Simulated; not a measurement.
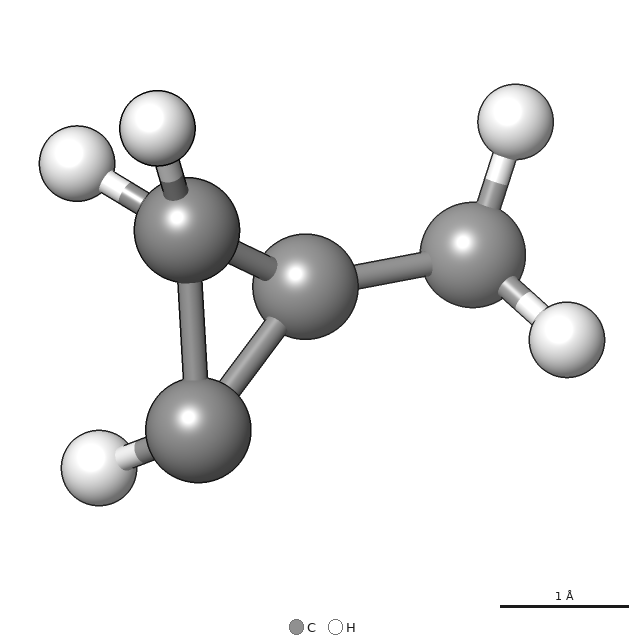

Starting geometry of the run.

Input:

```yaml
crystal:
  periodic: [false, false, false]
  atoms:
    - {symbol: C, position_ang: [0.675208, 0.676098, -0.848110]}
    - {symbol: C, position_ang: [-0.123382, -0.138459, 0.078584]}
    - {symbol: C, position_ang: [-1.142806, -0.187626, 0.877071]}
    - {symbol: C, position_ang: [0.026222, -1.223245, 1.122502]}
    - {symbol: H, position_ang: [1.634262, 0.910135, -0.354780]}
    - {symbol: H, position_ang: [0.181022, 1.613270, -1.136286]}
    - {symbol: H, position_ang: [-2.098992, -0.544128, 0.590341]}
    - {symbol: H, position_ang: [-1.907792, 0.427618, 1.338309]}
    - {symbol: H, position_ang: [-0.273851, -2.202717, 0.684433]}
basis:
  gaussian: {orbitals: def2-SVPD}
total_charge: -1
hamiltonian: {xc: pbe, dispersion: d4}
relax: {f_tol: 0.03, max_steps: 250}
```

Command:

```sh
dft run in.yaml --threads 2 --pin off --events-out ev --progress --plain --max-ram 4352MiB
```

Output (its end):

```
mean field -4218.18850061 eV, -155.0155682067 hartree, gradient 1.8e-5 eV, S^2 0.000000; 1 other end points of the search recorded, 0 dependent functions left out
the calculation of the forces begins
reference -4218.18854217 eV, -155.0155697338 hartree; 15, 15 occupied and 105, 105 virtual orbitals, 996 factors
Total energy: -4218.36503661 eV, -155.0220557850 hartree
Atom 0 at     0.649559     0.792820    -0.601908 Å, force    -0.020443    -0.027437    -0.001798 eV/Å
Atom 1 at    -0.009210    -0.019818     0.287366 Å, force     0.015026     0.014004     0.017867 eV/Å
Atom 2 at    -1.386972    -0.268233     0.826087 Å, force     0.005663     0.021421     0.025772 eV/Å
Atom 3 at    -0.155438    -1.106393     1.143380 Å, force    -0.006875     0.020006    -0.017838 eV/Å
Atom 4 at     1.693742     0.595243    -0.902030 Å, force     0.024396     0.001774    -0.004866 eV/Å
Atom 5 at     0.174198     1.702290    -1.004535 Å, force    -0.008663     0.011080    -0.002096 eV/Å
Atom 6 at    -2.153797    -0.565576     0.064611 Å, force    -0.011634    -0.004598    -0.018166 eV/Å
Atom 7 at    -1.837489     0.376831     1.618278 Å, force    -0.005471    -0.006670    -0.000923 eV/Å
Atom 8 at    -0.004702    -2.176218     0.920814 Å, force     0.008001    -0.029580     0.002048 eV/Å
Dipole moment:    -0.217262     0.024729    -0.198082 e Å
```

Timing: a run of the calculation behind this (9 atoms in its input) took 17 s of wall time on 2 threads of AMD EPYC 7R32. The host was shared with other jobs. The program was a development build.
